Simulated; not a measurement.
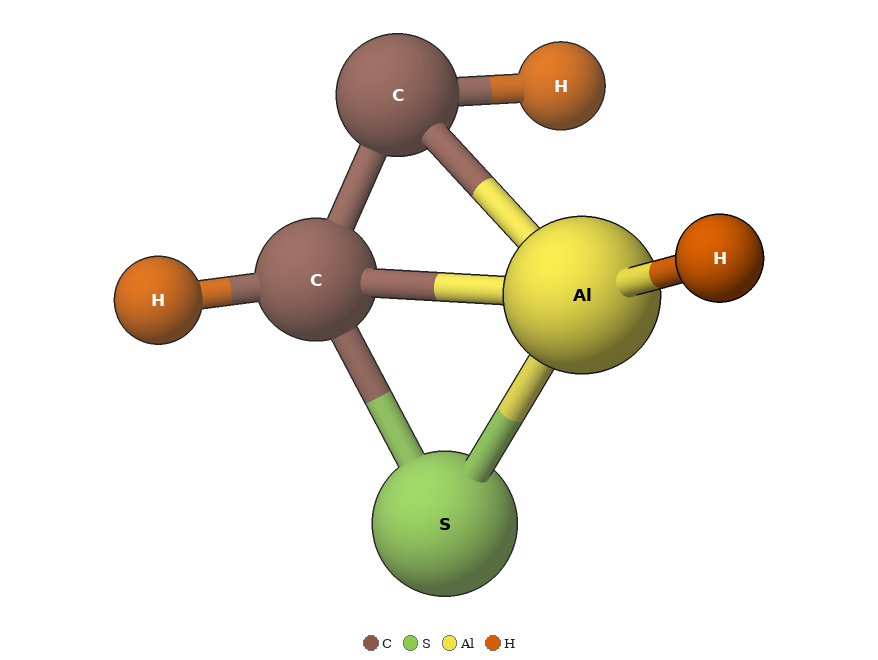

A ball-and-stick model of a molecule.

Give the formula.

Answer. C2H3AlS, 7 atoms: 2 carbon, 3 hydrogen, 1 aluminium and 1 sulfur.

Give the symmetry (Schoenflies symbol).

Answer. C1.

How many sets of symmetry-equivalent atoms are there?

Answer. 7: 1 C, 1 C, 1 S, 1 Al, 1 H, 1 H, 1 H.

How many bonds of each kind are drawn?

Answer. 2 C–Al, 2 C–H, 1 C–C, 1 C–S, 1 Al–S, 1 Al–H. Sticks follow a distance rule.

The parts below concern this one geometry. Atoms keep their numbers from picture to picture. The geometry was computed by an optimisation with PBE0-D4/def2-TZVP. No frequency run is at hand to confirm it as a minimum.

## Geometry

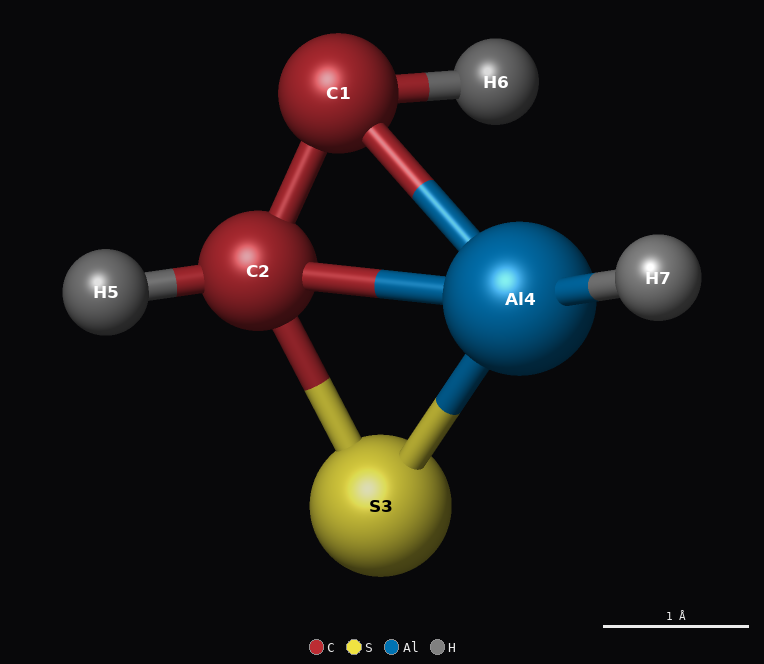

The atoms are numbered. No frequency run is at hand to confirm it as a minimum.

Give these bond angles: C1–C2–S3, C1–C2–Al4, C1–C2–H5, C1–Al4–S3, C1–Al4–H7, C2–S3–Al4, C2–Al4–H7, S3–C2–Al4, S3–C2–H5, S3–Al4–H7, Al4–C1–H6, Al4–C2–H5.

```json
{"angle": "C1–C2–S3", "degrees": "128.4"}
{"angle": "C1–C2–Al4", "degrees": "71.2"}
{"angle": "C1–C2–H5", "degrees": "120.2"}
{"angle": "C1–Al4–S3", "degrees": "87.0"}
{"angle": "C1–Al4–H7", "degrees": "128.8"}
{"angle": "C2–S3–Al4", "degrees": "61.9"}
{"angle": "C2–Al4–H7", "degrees": "154.2"}
{"angle": "S3–C2–Al4", "degrees": "65.7"}
{"angle": "S3–C2–H5", "degrees": "110.7"}
{"angle": "S3–Al4–H7", "degrees": "143.2"}
{"angle": "Al4–C1–H6", "degrees": "65.8"}
{"angle": "Al4–C2–H5", "degrees": "138.0"}
```

## Dipole moment

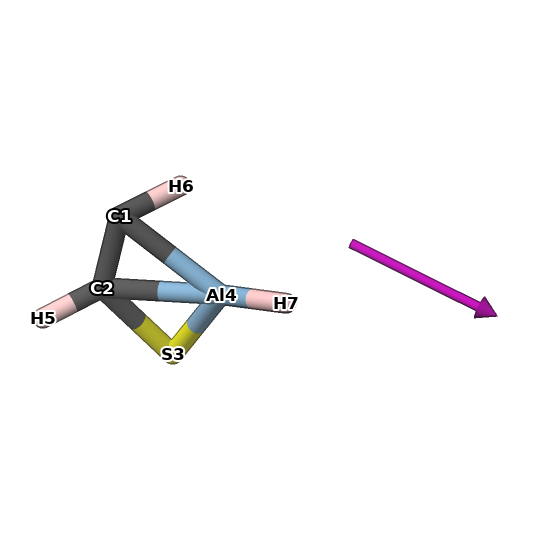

The arrow beside the molecule shows the direction of the dipole moment, from the negative to the positive end (its length means nothing). No frequency run is at hand to confirm it as a minimum. Level of theory: RKS PBE0-D4/def2-TZVP.

How large is the dipole moment?

Answer. 2.26 D; it points from the side of H5 to the side of H7 (the outermost atoms at the two ends).

## Charges

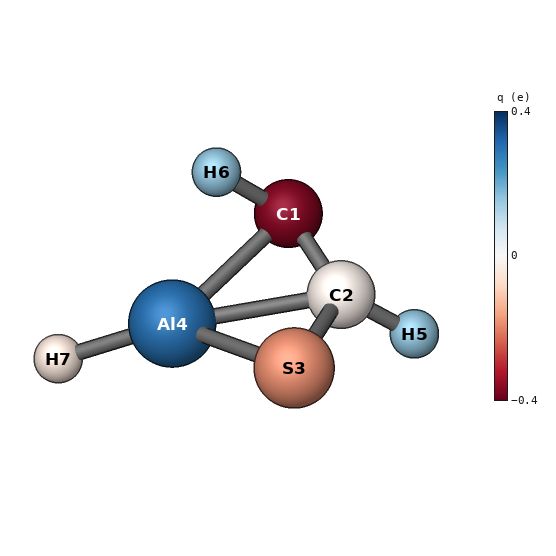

Atoms are coloured by their Mulliken charges. No frequency run is at hand to confirm it as a minimum. Level of theory: RKS PBE0-D4/def2-TZVP.

Which atom carries the highest charge (most positive or least negative)?

Answer. Al4 (0.30 e).

And the lowest?

Answer. C1 (−0.37 e).

Give the Mulliken charges atom by atom.

```tsv
atom	value (e)
C1	−0.37
C2	−0.02
S3	−0.18
Al4	0.30
H5	0.16
H6	0.16
H7	−0.04
```

## Electronic properties

No frequency run is at hand to confirm it as a minimum. Level of theory: RKS PBE0-D4/def2-TZVPP.

Give the dispersion correction at this level.

Answer. −13.7 kJ/mol.

What is the HOMO energy (Kohn–Sham orbital)?

Answer. −6.31 eV.

What is the HOMO–LUMO gap?

Answer. 4.63 eV.

Mulliken values depend strongly on the basis set and can even reverse the polarity of a bond.

Wall-clock times with 7 atoms in the input: PBE0-D4/def2-TZVPP, 3.1 s; PBE0-D4/def2-TZVP, 28 s. They ran on 2 threads of Arm Neoverse V2. Launch command: `dft run in.yaml --threads 2 --pin off --events-out ev --progress --plain --max-ram 4352MiB`. Each time covers all that its run computed. The hosts were shared, and the program was a development build.
